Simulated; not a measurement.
```xyz
5
charge -1, multiplicity 1
C    -0.5840   -0.5640   -0.0590
Si    0.7814    0.4032   -0.4241
H     2.0389    0.2166   -1.2726
H    -0.5492   -1.5522   -0.5505
H     0.9226    1.7857    0.1482
```

What structure does this define?

The species is CH3Si(-). The point group is Cs. All atoms lie on one plane. Coordination: 1 C bent; 1 Si trigonal planar.

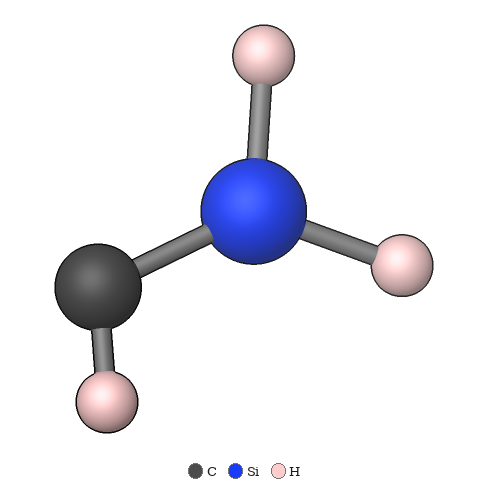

Figure made from data computed with an electronic-structure code.

Run time: the PBE0-D4/def2-TZVPPD run behind this (5 atoms in its input) needed 1.2 s on 2 threads of Arm Neoverse V1. The host was shared, so the time is rough. The program was a development build.
